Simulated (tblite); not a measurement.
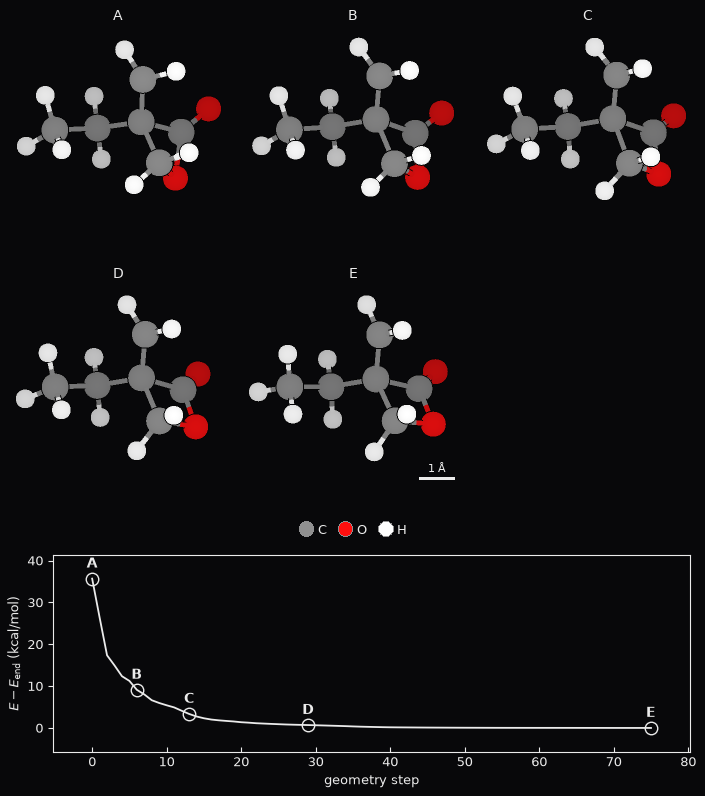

Frames of a relaxation of C₆H₉O₂ (multiplicity 2), marked on the history of the run. The picture is a ball-and-stick view, seen at a tilt.

These are results of GFN2-xTB geometry optimisation, gas phase in tblite, not measurements. 

What happens along the run?

Over 75 geometry steps the energy falls by 35.7 kcal/mol. The largest move after the best rigid fit is that of an O atom, 0.83 Å. By element the largest moves are O 0.83 Å, H 0.66 Å, C 0.22 Å. Some distances before and after: C–O 1.286 → 1.186 Å, C–C 1.483 → 1.565 Å, C–C 1.482 → 1.544 Å, C–O 1.392 → 1.343 Å. Bond angles that change, for instance: C–C–C 118.0° → 111.2°, O–C–H 117.4° → 110.7°, C–O–C 87.1° → 93.6°. Groups turn about C–C by about 20°, C–C by about 20°. Cost: 0.37 s on 1 thread of Arm Neoverse V2, with other jobs on the host. From step 0 to 6: an O atom moves most (0.21 Å), energy −26.6 kcal/mol. From step 6 to 13: O and H atoms move most (0.27 Å), energy −5.76 kcal/mol. From step 13 to 29: an O atom moves most (0.30 Å), energy −2.67 kcal/mol. From step 29 to 75: an H atom moves most (0.23 Å), energy −0.69 kcal/mol.
